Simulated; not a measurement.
# Ligand exchange: HBr + SiH2(CH3)(NH2) → NH3 + SiH2(CH3)Br

Species: HBr (hydrogen bromide), singlet; SiH2(CH3)(NH2), singlet; NH3 (ammonia) `N`, singlet; SiH2(CH3)Br, singlet. The partners trade Br for NH2: H–Br and Si–NH2 bonds give way to H–NH2 and Si–Br.

Shapes, held fixed at every level: PBE0-D4/def2-TZVP. Flexible molecules stand in one conformer, not always the lowest. Programs: an electronic-structure code. The zero-point and thermal change to 298 K, harmonic and unscaled (PBE0-D4/def2-TZVP), is +10.0 kJ/mol.

```tsv
level	kind	ΔH(298 K) (kJ/mol)	less CCSD(T)/def2-TZVPP	core time (sum over the molecules)
HF/def2-SVP	Hartree–Fock	-41.1	+0.4	–
SPW92/def2-TZVPP	LDA	-38.3	+3.2	5.4 s
r2SCAN-D4/def2-TZVPP	meta-GGA	-45.9	-4.4	17 s
B3LYP-D4/def2-TZVPP	global hybrid	-41.8	-0.3	15 s
r2SCAN0-D4/def2-TZVPP	global hybrid	-46.7	-5.2	15 s
B2PLYP/def2-TZVPP	double hybrid	-42.2	-0.7	17 s
CCSD/def2-TZVPP	coupled cluster or CI	-40.9	+0.6	–
CCSD(T)/def2-TZVPP	coupled cluster or CI	-41.5	0.0	2.5 min
```

The highest level, CCSD(T)/def2-TZVPP, gives ΔH(298 K) = -41.5 kJ/mol; the levels span -46.7 to -38.3. The column of differences is taken from that level and isn't an error. No measured value is set beside it here. Relativity is left out for Br unless named. Correlated rows may include outer-core shells of Br, which these sets cover unevenly. Core time is wall time times threads, on shared x86 and Arm servers, and rough.

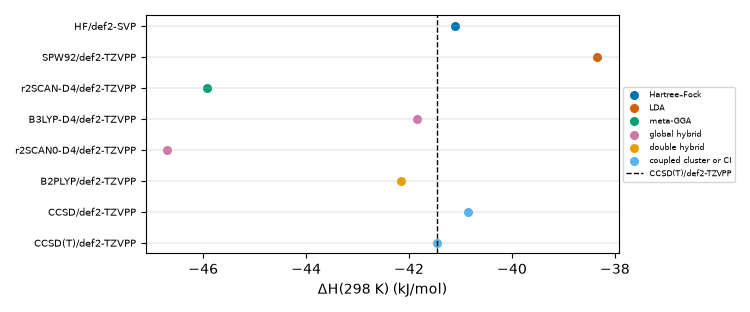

The values of the table, level by level.

Time and hardware: 32 timed runs behind this (inputs of 2 to 10 atoms) took 0.31 to 96 s of wall time each (median 1.5 s), on 2 threads of AMD EPYC 7R13 (where recorded). For example: CCSD(T)/def2-SVP single point (4 runs), 0.45 to 2 s each; PBE0-D4/def2-TZVP vibrational analysis (4 runs), 3.5 to 96 s each. The times give a sense of scale, and aren't a controlled comparison. Some hosts were shared, so the times are rough. The program was a development build.
